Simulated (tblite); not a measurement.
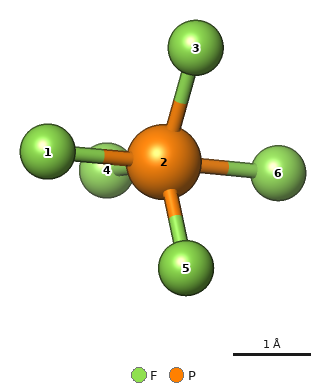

PF₅, before the relaxation. Style: ball-and-stick. Shown at a tilt.

Level of theory: tblite, GFN2-xTB geometry optimisation, gas phase.

```xyz
6

F     1.6712    0.1404   -0.1292
P    -0.0054    0.0043   -0.0115
F    -0.1562    1.6328   -0.3099
F     0.1652   -0.5322    1.5657
F    -0.0032   -1.0990   -1.2589
F    -1.6686   -0.1443    0.1222
```

Question: Predict the outcome.

Answer: The energy falls by 16.1 kcal/mol in 8 geometry steps. The largest moves after the best rigid fit, 0.11 Å, are those of F3 and F5. Largest moves by element: F 0.11 Å, P 0.01 Å. Some distances before and after: P2–F4 1.675 → 1.559 Å, P2–F3 1.662 → 1.559 Å, F1–P2 1.686 → 1.589 Å, P2–F6 1.675 → 1.589 Å.

Final geometry:

```xyz
6

F     1.5792    0.1328   -0.1252
P     0.0005    0.0003   -0.0041
F    -0.1493    1.5255   -0.2920
F     0.1535   -0.4980    1.4650
F    -0.0024   -1.0256   -1.1788
F    -1.5784   -0.1330    0.1135
```

After the run, drawn alike:

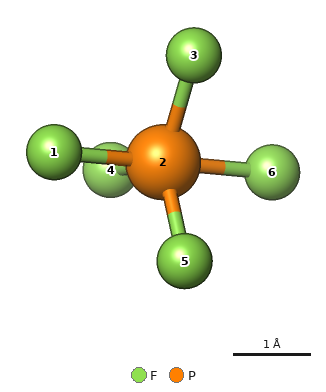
